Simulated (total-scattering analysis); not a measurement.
# Liquid Cu₀.₅₃Ni₀.₄₇: partial g(r) and coordination numbers

Liquid Cu₀.₅₃Ni₀.₄₇ at 2250 K, in a periodic box of 500 atoms; classical molecular dynamics, EAM Cu-Ni potential (Onat and Durukanoglu, J. Phys.: Condens. Matter 26, 035404 (2014)). The density is 7.38 g/cm³. All curves are averages over 5.2 ps.

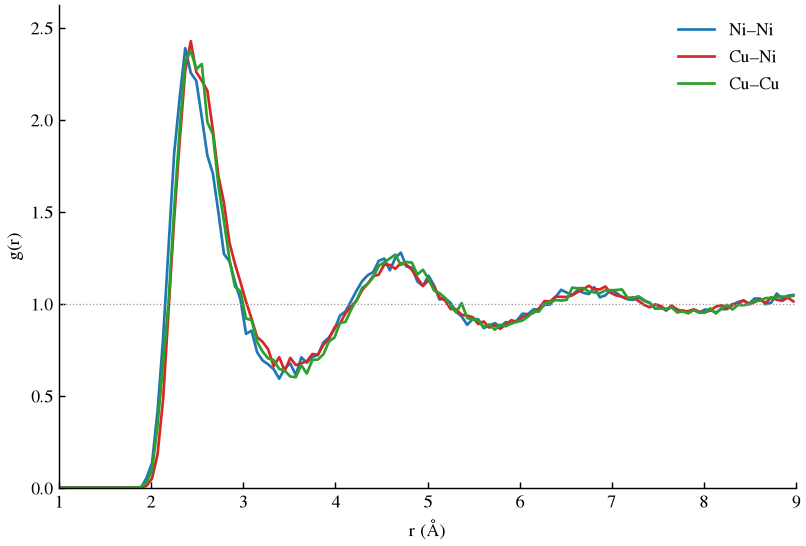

The Ni–Ni curve has its first peak at 2.39 Å and its first minimum at 3.50 Å. Counting up to there gives 5.70 Ni atoms around each Ni. g(r) doesn't fall to zero there (it stays at 0.64), so the count depends somewhat on where the shell is taken to end. Far out g(r) tends to 1, the average density: there is no long-range order. Where g is still large at the end of a shell, the count depends much on where that end is set.

| pair a–b | first peak (Å) | end of the first shell (Å) | g there | b around a | a around b |
| --- | --- | --- | --- | --- | --- |
| Ni–Ni | 2.39 | 3.50 | 0.64 | 5.70 | 5.70 |
| Cu–Ni | 2.44 | 3.56 | 0.68 | 6.21 | 7.01 |
| Cu–Cu | 2.44 | 3.54 | 0.62 | 6.75 | 6.75 |

Unless a measurement is named, the values are calculated.

Cost of the run (LAMMPS, dynamics of 29416 steps in all, Cu53Ni47, 500 atoms): 20 s of wall time on 1 thread of AMD EPYC 9R45 (Zen 5), shared host.
